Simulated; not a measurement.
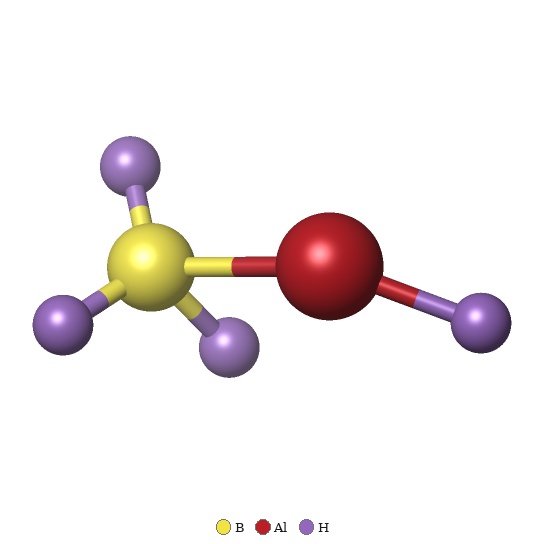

Computed geometry: PBE0-D4/def2-TZVP optimisation. No frequency run is at hand to confirm it as a minimum. Level of theory: RKS PBE0-D4/def2-TZVPP.

Question: Give the LUMO energy (Kohn–Sham orbital) at this level.

Answer: −1.87 eV.

Question: Give the HOMO energy (Kohn–Sham orbital) at this level.

Answer: −6.76 eV.

Timing: the PBE0-D4/def2-TZVPP run behind this (6 atoms in its input) took 1.7 s (wall time) on 2 threads of Intel Xeon Platinum 8259CL. The host was shared, and the program was a development build.
